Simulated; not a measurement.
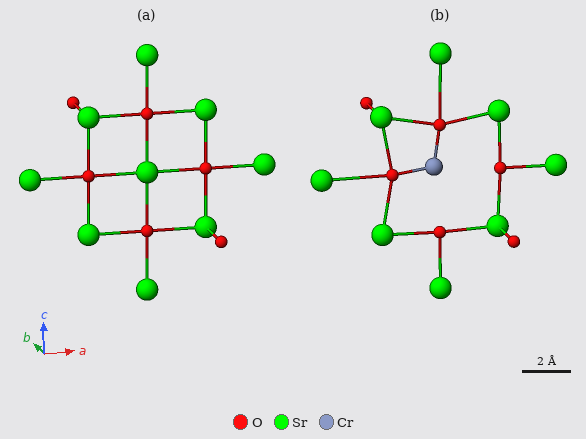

Left: perfect SrO. Right: the same region with one point defect, after relaxing the atoms in a supercell of 64 sites. A ball-and-stick model of the atoms within 5.4 Å of one point, in a slice 3.4 Å thick across the line of sight, seen slightly off an axis.

These are results of DFT, PBEsol, PAW, plane waves, not measurements. Settings: plane-wave cutoff 420 eV; k-point mesh 1 × 1 × 1; mesh shifted by (0.25, 0.25, 0.25); collinear spin. Fermi-Dirac smearing of 0.01 eV. A uniform background neutralises the charged cell. The axes drawn are those of the host's conventional cell.

**Which defect is it?**

A strontium atom is replaced by chromium.

The charge state of the cell is +1.

**What does the relaxation do around it?**

In the host the Sr atom has 6 O at 2.56 Å; the Cr atom ends with 3 O at 1.88 Å. Of the host's atoms, an oxygen atom moves furthest from its site, by 0.49 Å. The Cr atom itself moves 0.37 Å from where it was put. The cell's net moment is 3.00 μB.

Limits of the set-up: the cell is charged, on a uniform background, and energies carry no finite-size correction.

The PBEsol relaxation behind this (64 atoms in its input) needed 14 s of wall time on one NVIDIA GB200 GPU, with 8 threads of Arm Neoverse V2. Command: `dft run in.yaml --threads 8 --pin off --max-ram 118750MiB --runs-dir r --events-out ev --progress --plain --backend cuda --devices 0, --max-vram 170GiB`. The machine was shared, and the program was a development build.
